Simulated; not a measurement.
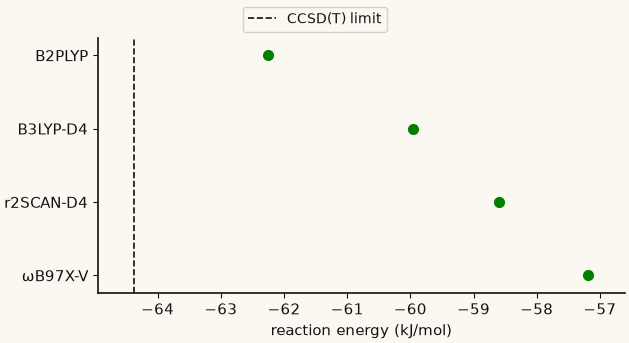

Electronic reaction energy of Si₂H₆S ([SiH3][SiH2]S) + H₂Te ([TeH2]) → SiH₄TeS (S[SiH2][TeH]) + SiH₄ ([SiH4]) (SMILES in brackets) at several levels (functionals in def2-TZVPP unless a basis is named), isolated molecules at PBE0-D4 triple-zeta geometries, minima by their frequencies, no zero-point or thermal terms. The line is frozen-core CCSD(T) at the basis limit (MP2 extrapolated from triple and quadruple zeta, plus CCSD(T) less MP2 in a smaller set). B2PLYP holds a correlation term that converges slowly with the basis, so part of the distance to the limit is basis error. No dispersion term is added to B2PLYP. Core potentials past Kr. The limit lies 6.5 kJ/mol from CCSD(T)/def2-TZVPP, so the line itself is uncertain by a part of that.

> Which level comes closest to the line (CCSD(T) limit), and which misses most?

Closest B2PLYP (−62.3 kJ/mol), against −64.4 kJ/mol; farthest ωB97X-V (−57.2 kJ/mol).

> Give the values.

```tsv
level	kJ/mol	less CCSD(T) limit
B2PLYP	−62.3	2.1
B3LYP-D4	−60.0	4.4
r2SCAN-D4	−58.6	5.8
ωB97X-V	−57.2	7.2
CCSD(T) limit	−64.4	0.0
```

Known limits of this run: outer-core shells are correlated without core-valence functions, which makes the correlated values less sure; spin-orbit coupling is left out, and with Te it can shift these values.
